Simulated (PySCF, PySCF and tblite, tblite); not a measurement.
# C5H7FN2: telling isomers apart by computed NMR, part 2 of 4

PySCF and tblite. Atoms count from 0. Earlier steps stand in the parts before.

## Step 8: Couplings, isomer A, conformer 2: B3LYP/pcJ-1+6-31G*

The job: settings as JSON, then the geometry in Å.

```
{"job": {"xc": "B3LYP", "basis": {"default": "6-31G*", "H": "pcJ-1", "F": "pcJ-1"}, "nuclei": ["H", "F", "P", "Si", "B"], "kind": "j"}, "charge": 0, "multiplicity": 1}
N      2.849725     0.866967    -1.519456
C      2.142223     0.536304    -0.685476
C      1.214639     0.120628     0.341808
F      1.897232    -0.060849     1.531029
C      0.316341    -1.082640    -0.007871
C     -0.935354    -0.233540     0.299055
N     -1.819421    -0.099749    -0.834066
C     -0.037591     1.003214     0.514465
H      0.482066    -1.942872     0.635747
H      0.382112    -1.373521    -1.053665
H     -1.439191    -0.551064     1.226070
H     -2.540809     0.587728    -0.646345
H     -2.271194    -0.983307    -1.042727
H     -0.097520     1.475007     1.491936
H     -0.147672     1.745684    -0.272417
```

Output:

```text
coarse grid: 12984 points
cycle   1  E = -403.9691081737  dE =  1.158e+00  |g| = 7.464e-01  |ddm| = 3.707e+00
cycle   2  E = -403.7055218953  dE =  2.636e-01  |g| = 1.370e+00  |ddm| = 1.686e+00
cycle   3  E = -404.0648763274  dE = -3.594e-01  |g| = 2.848e-01  |ddm| = 1.220e+00
cycle   4  E = -404.0821545888  dE = -1.728e-02  |g| = 6.903e-02  |ddm| = 2.594e-01
cycle   5  E = -404.0830586368  dE = -9.040e-04  |g| = 2.112e-02  |ddm| = 7.350e-02
cycle   6  E = -404.0831424410  dE = -8.380e-05  |g| = 5.664e-03  |ddm| = 2.003e-02
cycle   7  E = -404.0831489653  dE = -6.524e-06  |g| = 1.113e-03  |ddm| = 5.488e-03
final grid: 127232 points
cycle   8  E = -404.0393446187  dE = -6.628e-05  |g| = 8.827e-03  |ddm| = 2.730e-02
cycle   9  E = -404.0393241009  dE =  2.052e-05  |g| = 1.376e-02  |ddm| = 1.724e-02
cycle  10  E = -404.0393601198  dE = -3.602e-05  |g| = 2.035e-03  |ddm| = 1.079e-02
cycle  11  E = -404.0393608721  dE = -7.523e-07  |g| = 7.392e-04  |ddm| = 2.033e-03
cycle  12  E = -404.0393609822  dE = -1.101e-07  |g| = 2.174e-04  |ddm| = 6.500e-04
cycle  13  E = -404.0393609906  dE = -8.404e-09  |g| = 4.118e-05  |ddm| = 1.828e-04
cycle  14  E = -404.0393609909  dE = -3.517e-10  |g| = 8.798e-06  |ddm| = 4.915e-05
converged SCF energy = -404.0393609909

Indirect spin-spin couplings (Hz)
  i      j    bonds     total        FC       PSO       DSO        SD
  3 F    8 H    3     23.327    22.441     0.904     0.515    -0.533
  3 F    9 H    3     18.856    19.371     1.334    -1.584    -0.265
  3 F   10 H    4      1.144     0.952     0.662    -0.266    -0.203
  3 F   11 H    5      0.442     0.573     1.077    -1.212     0.004
  3 F   12 H    5      0.437     0.567     1.077    -1.212     0.005
  3 F   13 H    3     23.457    22.578     0.899     0.518    -0.537
  3 F   14 H    3     18.883    19.399     1.334    -1.584    -0.266
  8 H    9 H    2    -15.500   -15.122     1.723    -2.100         -
  8 H   10 H    3      9.013     8.787    -0.219     0.445         -
  8 H   12 H    4     -0.437    -0.265     0.323    -0.496         -
  8 H   13 H    4      3.411     3.812     0.925    -1.326         -
  8 H   14 H    4     -2.205    -1.475     1.547    -2.277         -
  9 H   10 H    3      5.001     5.680     1.530    -2.210         -
  9 H   11 H    4     -0.392     0.195     1.407    -1.993         -
  9 H   13 H    4     -2.204    -1.474     1.547    -2.277         -
  9 H   14 H    4      2.186     2.391     0.409    -0.614         -
 10 H   11 H    3      2.153     2.383     0.523    -0.753         -
 10 H   12 H    3      2.096     2.330     0.529    -0.763         -
 10 H   13 H    3      9.005     8.779    -0.220     0.446         -
 10 H   14 H    3      4.988     5.667     1.530    -2.209         -
 11 H   12 H    2     -9.557    -9.416     4.314    -4.455         -
 11 H   13 H    4     -0.438    -0.265     0.324    -0.498         -
 12 H   14 H    4     -0.395     0.192     1.405    -1.991         -
 13 H   14 H    2    -15.485   -15.107     1.723    -2.101         -
```

Run time: 62 s. Hardware: 1 thread of Intel Xeon Platinum 8259CL at 2.50GHz, shared host; peak memory 0.98 GiB.

Key values: HOMO -6.87 eV, LUMO 0.05 eV; dipole 5.07 D.

## Step 9: Boltzmann average, isomer A: properties at KT2/pcSseg-1 in dichloromethane

The job: settings as JSON, then the geometry in Å.

```
{"job": {"study": "conf", "smiles": "N#C[C@]1(F)C[C@H](N)C1", "search": {"seed": 8115, "n_embed": 60, "ff_keep": 14, "window": 2.5, "nmax": 6, "temps": [250, 298.15, 350], "t_ref": 298.15, "order": 0.0005}, "level": {"nmr": {"xc": "KT2", "basis": "pcSseg-1", "solvent": "dichloromethane"}, "sp": {"xc": "PBE0", "basis": "def2-SVP", "solvent": "dichloromethane"}, "j": {"xc": "B3LYP", "basis": {"default": "6-31G*", "H": "pcJ-1", "F": "pcJ-1"}, "nuclei": ["H", "F", "P", "Si", "B"]}}, "kind": "conf"}, "charge": 0, "multiplicity": 1}
N      2.591219     0.759136     1.420513
C      1.964880     0.244166     0.615214
C      1.102036    -0.365377    -0.372007
F      1.858136    -1.042905    -1.305989
C      0.077738     0.613396    -0.980784
C     -1.052286    -0.099948    -0.181332
N     -1.613410     0.592232     0.945846
C     -0.048103    -1.196077     0.231868
H      0.007316     0.490935    -2.058878
H      0.239861     1.663483    -0.740328
H     -1.878083    -0.453652    -0.801812
H     -2.206156     1.358739     0.650122
H     -0.886598     0.961372     1.549957
H     -0.175926    -2.137255    -0.296200
H      0.014961    -1.380257     1.301898
```

Output:

```text
conformer  sym    E(xTB)   E(DFT)   G(298.15 K)  weight  dipole/D
    1     C1      0.000    0.000    0.000   0.6135    4.175
    2     Cs      1.523    0.174    0.274   0.3865    6.094

mean shielding (ppm) by class
class atoms           250 K   298.15 K      350 K
  0 N  0             -7.872     -7.867     -7.863
  1 C  1             68.971     68.977     68.981
  2 C  2            100.077    100.078    100.079
  3 F  3            337.415    337.423     337.43
  4 C  4,7          135.064    135.075    135.085
  5 C  5            138.897    138.895    138.894
  6 N  6            207.059    207.071    207.081
  7 H  8,13          28.224     28.225     28.225
  8 H  9,14          29.011     29.012     29.012
  9 H  10            27.564     27.561     27.558
 10 H  11,12         30.221     30.221     30.221
```

The search (ETKDG and KDG, MMFF94s, GFN2-xTB) embedded 60 structures, kept 4 distinct ones after the force field and 2 after xTB; 2 were carried on (window 2.5 kcal/mol at the search's own energies). Energies: PBE0/def2-SVP in dichloromethane with D3(BJ).

The conformers at 298 K:

```tsv
no.	group	mirror pair	ΔE xTB	ΔE DFT	ΔG	weight (%)	μ (D)	C4–C5–N6–H11 (°)	A, B, C (GHz)
1	C1	yes	0.00	0.00	0.00	61.4	4.17	73	2.98, 1.79, 1.37
2	Cs	no	1.52	0.17	0.27	38.6	6.09	-170	3.36, 1.56, 1.29
```

Energies in kcal/mol. ΔG holds xTB vibrations and rotation, symmetry numbers and mirror pairs.

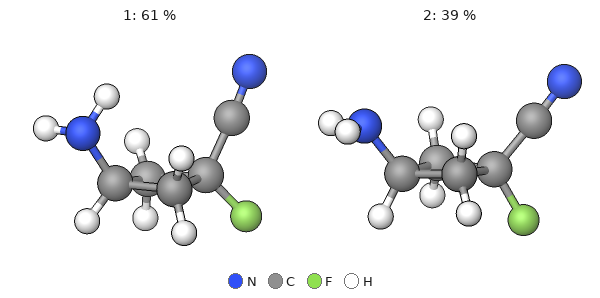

Conformers, most populated first.

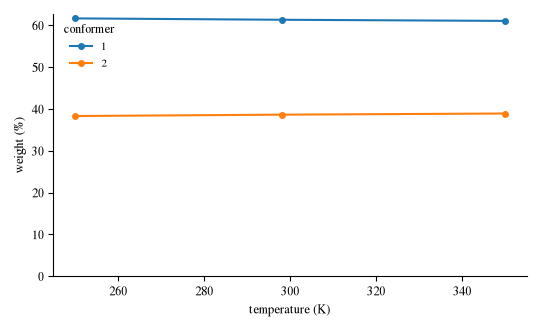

Weights against temperature.

Other ways of weighting, at the same temperature:

```tsv
scheme	1	2	mean μ (D)
DFT free energy	61	39	4.92
DFT energy, symmetry counted	73	27	4.70
DFT energy alone	57	43	5.00
xTB energy, symmetry counted	96	4	4.25
xTB free energy	94	6	4.29
lowest conformer only	100	0	4.17
equal weights	50	50	5.13
```

Shifts against references run at the same level (13C TMS 186.3, 1H TMS 31.60 ppm of shielding), by class of atoms, at 298 K:

```tsv
atoms	environment	no. 1	no. 2	average
C1	nitrile carbon	118.0	116.3	117.4
C2	fully substituted sp3 carbon bonded to F, α to a nitrile	86.4	86.1	86.3
C4, C7	sp3 CH2 in a ring	52.6	49.2	51.3
C5	sp3 CH bonded to N	47.2	47.8	47.4
H10	hydrogen on an sp3 CH bonded to N	3.70	4.58	4.04
H8, H13	hydrogen on an sp3 CH2 in a ring	3.47	3.22	3.38
H9, H14	hydrogen on an sp3 CH2 in a ring	2.61	2.56	2.59
H11, H12	hydrogen on an amine nitrogen	1.42	1.32	1.38
N0	nitrile nitrogen	-8.5 (σ)	-6.9 (σ)	-7.9 (σ)
N6	amine nitrogen	205.6 (σ)	209.3 (σ)	207.1 (σ)
F3	fluorine on an sp3 carbon	336.5 (σ)	338.9 (σ)	337.4 (σ)
```

Couplings (Hz, B3LYP/pcJ-1+6-31G*; one pair named for each class), from conformers that hold 100 % of the weight:

```tsv
pair	bonds	no. 1	no. 2	average
H8–H9	2	-15.9	-15.5	-15.8
H11–H12	2	-8.4	-9.6	-8.8
F3–H8	3	21.0	23.4	21.9
F3–H9	3	8.7	18.9	12.6
H8–H10	3	10.3	9.0	9.8
H10–H11	3	9.7	2.1	6.8
H9–H10	3	2.7	5.0	3.6
H9–H14	4	4.2	2.2	3.5
H8–H13	4	1.9	3.4	2.5
H8–H14	4	-2.1	-2.2	-2.1
F3–H10	4	1.9	1.1	1.6
```

Effective distances for nuclear Overhauser effects, ⟨r⁻⁶⟩^(−1/6) over all pairs of two classes (Å): H8···H9 2.00; H8···H10 2.45; H10···H11 2.50; H9···H11 2.81; H9···H10 3.00; H8···H11 3.70.

## Step 10: GFN2-xTB relaxation, isomer B, conformer 1

The job: settings as JSON, then the geometry in Å.

```
{"job": {"xc": "GFN2-xTB", "basis": "xTB", "kind": "relax"}, "charge": 0, "multiplicity": 1}
N     -2.943700     1.748500    -0.623300
C     -1.896000     1.377100    -0.349700
C     -0.565700     0.866700     0.008600
F      0.139600     1.859900     0.606000
C      0.171400     0.145000    -1.141700
C      0.559300    -0.961700    -0.157600
N      1.854400    -0.624000     0.443700
C     -0.567000    -0.482000     0.769400
H     -0.474100    -0.218400    -1.953900
H      0.986100     0.711100    -1.603700
H      0.489800    -1.987000    -0.530000
H      2.136300    -1.255400     1.203400
H      1.946500     0.322400     0.826800
H     -0.346400    -0.427500     1.832900
H     -1.495100    -1.066900     0.647200
```

Output:

```text
step      E/eV     max force
  0    -674.13758    1.900
  1    -674.23695    0.720
  2    -674.27892    0.761
  3    -674.28923    2.718
  4    -674.32222    0.648
  5    -674.33014    0.331
  6    -674.33556    0.175
  7    -674.34017    0.230
  8    -674.34448    0.223
  9    -674.34708    0.137
 10    -674.34935    0.143
 11    -674.35188    0.188
 12    -674.35468    0.191
 13    -674.35721    0.151
 14    -674.35931    0.128
 15    -674.36128    0.172
 16    -674.36339    0.169
 17    -674.36530    0.114
 18    -674.36660    0.072
 19    -674.36740    0.081
 20    -674.36804    0.081
 21    -674.36878    0.079
 22    -674.36983    0.088
 23    -674.37125    0.117
 24    -674.37283    0.123
 25    -674.37421    0.100
 26    -674.37536    0.092
 27    -674.37675    0.108
 28    -674.37884    0.147
 29    -674.38175    0.194
 30    -674.38495    0.169
 31    -674.38773    0.193
 32    -674.39029    0.191
 33    -674.39301    0.244
 34    -674.39592    0.267
 35    -674.39884    0.205
 36    -674.40154    0.107
 37    -674.40405    0.124
 38    -674.40632    0.132
 39    -674.39982    0.716
 40    -674.40884    0.212
 41    -674.40990    0.089
 42    -674.41297    0.296
 43    -674.41497    0.323
 44    -674.41744    0.217
 45    -674.41917    0.212
 46    -674.42143    0.129
 47    -674.42330    0.224
 48    -674.42496    0.284
 49    -674.42639    0.187
 50    -674.42800    0.101
 51    -674.42900    0.095
 52    -674.42996    0.081
 53    -674.43052    0.080
 54    -674.43091    0.053
 55    -674.43109    0.049
 56    -674.43123    0.046
 57    -674.43147    0.067
 58    -674.43166    0.042
 59    -674.43183    0.037
 60    -674.43183    0.037
 61    -674.43186    0.097
 62    -674.43200    0.041
 63    -674.43213    0.020
 64    -674.43216    0.022
 65    -674.43225    0.023
 66    -674.43231    0.022
 67    -674.43238    0.020
 68    -674.43244    0.019
 69    -674.43250    0.020
 70    -674.43255    0.016
 71    -674.43259    0.015
 72    -674.43262    0.016
 73    -674.43264    0.010
 74    -674.43265    0.008
 75    -674.43266    0.008
 76    -674.43267    0.010
 77    -674.43269    0.009
 78    -674.43269    0.009
 79    -674.43270    0.007
 80    -674.43271    0.006
 81    -674.43271    0.006
 82    -674.43272    0.005
 83    -674.43272    0.006
 84    -674.43273    0.005
 85    -674.43273    0.005
 86    -674.43273    0.004
```

The energy fell by 0.295 eV, and the atoms moved 0.68 Å (root mean square).

**GFN2-xTB relaxation, isomer B, conformer 2**

The job: settings as JSON, then the geometry in Å.

```
{"job": {"xc": "GFN2-xTB", "basis": "xTB", "kind": "relax"}, "charge": 0, "multiplicity": 1}
N     -3.374500     0.862100    -0.494200
C     -2.277000     0.539000    -0.583500
C     -0.870400     0.123500    -0.631600
F     -0.566300    -0.178500    -1.926700
C     -0.477700    -0.941200     0.428400
C      0.755900    -0.096200     0.765800
N      1.884000    -0.553300    -0.045000
C      0.111900     1.109000     0.068900
H     -1.170800    -1.036100     1.263300
H     -0.300700    -1.945900     0.029800
H      0.980200     0.024700     1.829300
H      2.245700    -1.472800     0.233300
H      2.683400     0.072800    -0.027000
H      0.743600     1.690800    -0.611300
H     -0.371700     1.809900     0.770100
```

Output:

```text
step      E/eV     max force
  0    -674.16136    1.494
  1    -674.20951    0.974
  2    -674.19719    2.914
  3    -674.23430    0.365
  4    -674.24241    0.338
  5    -674.25292    0.325
  6    -674.25493    0.116
  7    -674.25677    0.126
  8    -674.25826    0.192
  9    -674.25986    0.149
 10    -674.26121    0.122
 11    -674.26257    0.100
 12    -674.26396    0.165
 13    -674.26548    0.163
 14    -674.26718    0.121
 15    -674.26925    0.216
 16    -674.27172    0.263
 17    -674.27432    0.215
 18    -674.27673    0.135
 19    -674.27891    0.108
 20    -674.28095    0.179
 21    -674.28318    0.197
 22    -674.28606    0.153
 23    -674.28964    0.141
 24    -674.29320    0.136
 25    -674.29583    0.148
 26    -674.29820    0.153
 27    -674.30149    0.149
 28    -674.30544    0.183
 29    -674.30973    0.196
 30    -674.31446    0.174
 31    -674.32042    0.236
 32    -674.32764    0.287
 33    -674.33187    0.408
 34    -674.33987    0.302
 35    -674.34480    0.373
 36    -674.34972    0.337
 37    -674.35494    0.251
 38    -674.36426    0.233
 39    -674.37022    0.178
 40    -674.36619    1.153
 41    -674.37643    0.175
 42    -674.37828    0.167
 43    -674.38151    0.454
 44    -674.38280    0.092
 45    -674.38355    0.061
 46    -674.38466    0.189
 47    -674.38531    0.082
 48    -674.38593    0.079
 49    -674.38652    0.044
 50    -674.38666    0.035
 51    -674.38666    0.035
 52    -674.38673    0.066
 53    -674.38685    0.059
 54    -674.38692    0.020
 55    -674.38699    0.033
 56    -674.38707    0.037
 57    -674.38715    0.028
 58    -674.38720    0.016
 59    -674.38723    0.013
 60    -674.38725    0.014
 61    -674.38727    0.012
 62    -674.38729    0.009
 63    -674.38730    0.009
 64    -674.38731    0.007
 65    -674.38732    0.006
 66    -674.38732    0.007
 67    -674.38733    0.007
 68    -674.38733    0.005
 69    -674.38733    0.005
 70    -674.38734    0.004
```

Relaxing gained 0.226 eV and moved the atoms by 0.67 Å on average (rms).

## Step 11: Shieldings, isomer B, conformer 1: KT2/pcSseg-1 in dichloromethane

The job: settings as JSON, then the geometry in Å.

```
{"job": {"xc": "KT2", "basis": "pcSseg-1", "solvent": "dichloromethane", "kind": "nmr", "pop": false}, "charge": 0, "multiplicity": 1}
N     -3.148258     0.813998    -1.007560
C     -2.094872     0.902377    -0.574210
C     -0.756479     0.968078    -0.031091
F     -0.519277     2.236496     0.463628
C      0.336225     0.450380    -0.986076
C      0.482341    -0.816718    -0.118887
N      1.834018    -1.165638     0.209055
C     -0.430061    -0.164025     0.961549
H      0.036241     0.305535    -2.020507
H      1.220354     1.083270    -0.947909
H      0.006929    -1.686766    -0.577165
H      1.874079    -1.989804     0.796177
H      2.305253    -0.404182     0.685339
H      0.128609     0.221162     1.813711
H     -1.279515    -0.746174     1.312035
```

Output:

```text
coarse grid: 12984 points
cycle   1  E = -410.3571620590  dE =  1.038e+00  |g| = 8.203e-01  |ddm| = 3.622e+00
cycle   2  E = -409.9720738639  dE =  3.851e-01  |g| = 1.624e+00  |ddm| = 2.130e+00
cycle   3  E = -410.4556350692  dE = -4.836e-01  |g| = 3.638e-01  |ddm| = 1.537e+00
cycle   4  E = -410.4853916133  dE = -2.976e-02  |g| = 9.217e-02  |ddm| = 3.070e-01
cycle   5  E = -410.4869712138  dE = -1.580e-03  |g| = 3.663e-02  |ddm| = 9.790e-02
cycle   6  E = -410.4872263493  dE = -2.551e-04  |g| = 9.420e-03  |ddm| = 3.479e-02
cycle   7  E = -410.4872461742  dE = -1.982e-05  |g| = 1.968e-03  |ddm| = 1.040e-02
cycle   8  E = -410.4872470192  dE = -8.450e-07  |g| = 3.518e-04  |ddm| = 2.216e-03
final grid: 127232 points
cycle   9  E = -410.5124136061  dE = -2.900e-04  |g| = 2.780e-02  |ddm| = 8.620e-02
cycle  10  E = -410.5121003363  dE =  3.133e-04  |g| = 5.164e-02  |ddm| = 6.096e-02
cycle  11  E = -410.5125424771  dE = -4.421e-04  |g| = 2.776e-03  |ddm| = 4.150e-02
cycle  12  E = -410.5125439464  dE = -1.469e-06  |g| = 6.933e-04  |ddm| = 2.945e-03
cycle  13  E = -410.5125440382  dE = -9.180e-08  |g| = 2.693e-04  |ddm| = 7.957e-04
cycle  14  E = -410.5125440543  dE = -1.608e-08  |g| = 4.864e-05  |ddm| = 2.955e-04
cycle  15  E = -410.5125440547  dE = -3.878e-10  |g| = 2.505e-05  |ddm| = 5.445e-05
converged SCF energy = -410.5125440547

GIAO shielding tensors (ppm)
atom      isotropic    diamagn.    paramagn.     s11        s22        s33       span
  0 N       -7.131     342.039    -349.169   -152.209   -124.025    254.842    407.051
  1 C       68.730     261.352    -192.622    -46.954    -37.283    290.428    337.381
  2 C      104.674     246.345    -141.671     64.239     86.687    163.097     98.858
  3 F      323.047     472.020    -148.974    292.717    301.598    374.825     82.108
  4 C      135.981     250.748    -114.767    112.712    130.257    164.975     52.263
  5 C      141.627     247.767    -106.140    113.738    142.530    168.611     54.873
  6 N      204.427     313.895    -109.468    174.807    198.289    240.185     65.378
  7 C      130.207     251.584    -121.376    104.231    130.106    156.285     52.054
  8 H       28.141      30.061      -1.919     25.231     26.889     32.304      7.072
  9 H       29.014      30.018      -1.003     26.205     28.693     32.145      5.939
 10 H       28.186      30.821      -2.635     23.749     28.315     32.495      8.746
 11 H       29.794      29.808      -0.015     23.212     26.410     39.759     16.547
 12 H       30.643      31.319      -0.675     24.456     29.768     37.706     13.250
 13 H       29.244      30.535      -1.290     26.498     28.643     32.591      6.093
 14 H       28.098      30.831      -2.733     25.370     27.268     31.655      6.285
```

Wall time 46 s (1 thread of Intel Xeon Platinum 8259CL at 2.50GHz, shared host); peak memory 0.7 GiB.

In short: HOMO -5.63 eV, LUMO -1.32 eV; dipole 4.96 D.

## Step 12: Single-point energy, isomer B, conformer 1: PBE0/def2-SVP in dichloromethane

Changed since step 11:

```diff
@@ -1,2 +1,2 @@
-{"job": {"xc": "KT2", "basis": "pcSseg-1", "solvent": "dichloromethane", "kind": "nmr", "pop": false}, "charge": 0, "multiplicity": 1}
+{"job": {"xc": "PBE0", "basis": "def2-SVP", "solvent": "dichloromethane", "kind": "sp"}, "charge": 0, "multiplicity": 1}
 N     -3.148258     0.813998    -1.007560
```

Output:

```text
coarse grid: 12984 points
cycle   1  E = -403.1506983988  dE =  1.131e+00  |g| = 6.848e-01  |ddm| = 4.418e+00
cycle   2  E = -402.9824834353  dE =  1.682e-01  |g| = 1.146e+00  |ddm| = 1.855e+00
cycle   3  E = -403.2377337488  dE = -2.553e-01  |g| = 1.931e-01  |ddm| = 1.104e+00
cycle   4  E = -403.2455628703  dE = -7.829e-03  |g| = 5.163e-02  |ddm| = 1.928e-01
cycle   5  E = -403.2460690777  dE = -5.062e-04  |g| = 1.483e-02  |ddm| = 5.441e-02
cycle   6  E = -403.2461137343  dE = -4.466e-05  |g| = 3.695e-03  |ddm| = 2.043e-02
cycle   7  E = -403.2461166741  dE = -2.940e-06  |g| = 6.002e-04  |ddm| = 4.981e-03
final grid: 127232 points
cycle   8  E = -403.2975808022  dE = -3.398e-05  |g| = 8.640e-03  |ddm| = 4.698e-02
cycle   9  E = -403.2975711081  dE =  9.694e-06  |g| = 1.127e-02  |ddm| = 2.256e-02
cycle  10  E = -403.2975978441  dE = -2.674e-05  |g| = 1.026e-03  |ddm| = 1.314e-02
cycle  11  E = -403.2975980096  dE = -1.655e-07  |g| = 3.508e-04  |ddm| = 1.362e-03
cycle  12  E = -403.2975980294  dE = -1.972e-08  |g| = 1.710e-04  |ddm| = 3.749e-04
cycle  13  E = -403.2975980355  dE = -6.136e-09  |g| = 3.756e-05  |ddm| = 1.624e-04
cycle  14  E = -403.2975980358  dE = -2.979e-10  |g| = 7.343e-06  |ddm| = 4.767e-05
converged SCF energy = -403.2975980358
```

It took 20 s on 1 thread of Intel Xeon Platinum 8259CL at 2.50GHz, shared host; peak memory 0.66 GiB.

Key values: HOMO -6.77 eV, LUMO -0.01 eV; dipole 4.83 D.

(Continued in part 3 of 4.)
